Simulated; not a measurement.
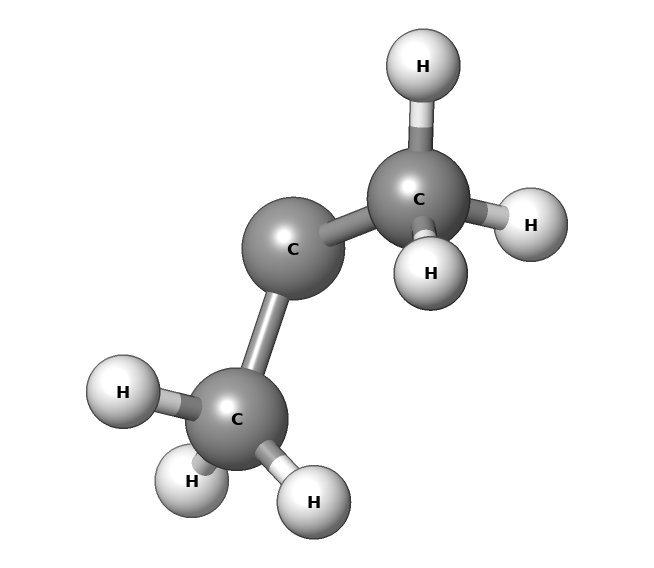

The picture shows a molecular structure as a ball-and-stick model. Every bond is drawn as one stick, whatever its order.

The geometry was computed by an optimisation with PBE0-D4/def2-TZVP. No frequency run is at hand to confirm it as a minimum.

Identify the structure.

It has 9 atoms: 3 carbon and 6 hydrogen (C₃H₆). This geometry has C2 symmetry. Coordination: 2 C tetrahedral; 1 C bent.

More results for the same structure follow; atom numbers are the same in all pictures, views and colours differ.

### Dipole moment

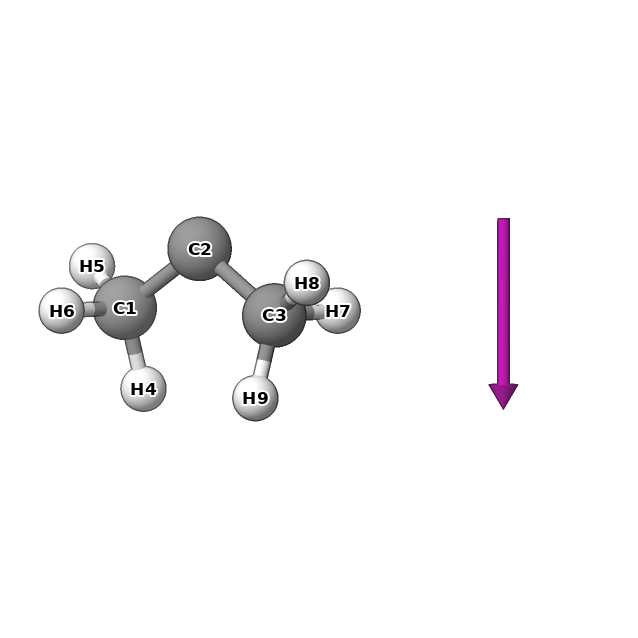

The arrow beside the molecule shows the direction of the dipole moment, from the negative to the positive end (its length means nothing). No frequency run is at hand to confirm it as a minimum. Properties computed with RKS PBE0-D4/def2-TZVP.

**How large is the dipole moment?**

2.06 D; it points from the side of C2 to the side of H4, H9 (the outermost atoms at the two ends).

### Electronic properties

No frequency run is at hand to confirm it as a minimum. Properties computed with RKS PBE0-D4/def2-TZVPP.

What does the calculation give?

- HOMO energy (Kohn–Sham orbital): −5.77 eV
- LUMO energy (Kohn–Sham orbital): −1.61 eV
- HOMO–LUMO gap: 4.15 eV
- dispersion correction: −8.8 kJ/mol

### Charges

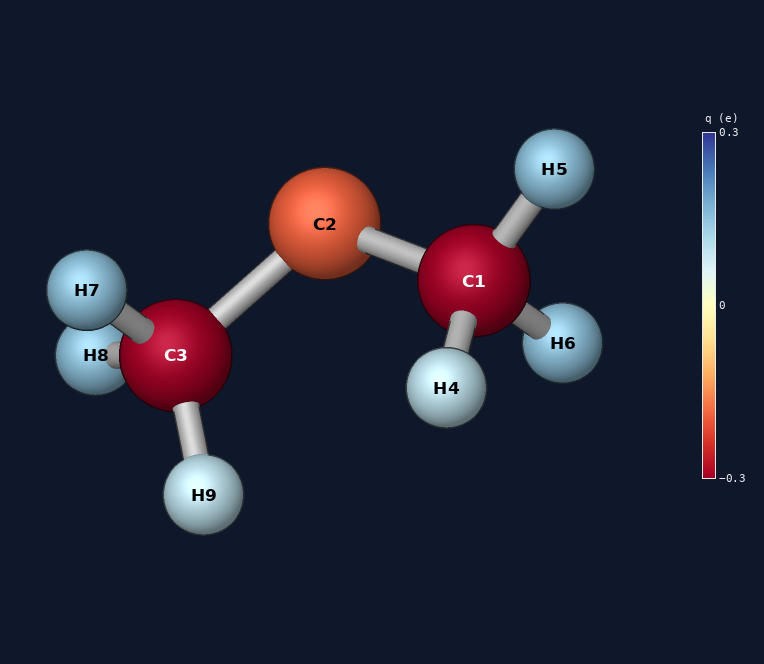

Atoms are coloured by their Mulliken charges. No frequency run is at hand to confirm it as a minimum. Properties computed with RKS PBE0-D4/def2-TZVP.

Give the Mulliken charges atom by atom.

```tsv
atom	value (e)
C1	−0.30
C2	−0.19
C3	−0.30
H4	0.09
H5	0.15
H6	0.15
H7	0.15
H8	0.15
H9	0.09
```

Mulliken values depend strongly on the basis set and can even reverse the polarity of a bond.

Wall-clock times with 9 atoms in the input: PBE0-D4/def2-TZVPP, 2 s; PBE0-D4/def2-TZVP, 12 s. They ran on 2 threads of Arm Neoverse V2. Launch command: `dft run in.yaml --threads 2 --pin off --events-out ev --progress --plain --max-ram 4352MiB`. Each time covers all that its run computed. The hosts were shared, so the times are rough. The program was a development build.
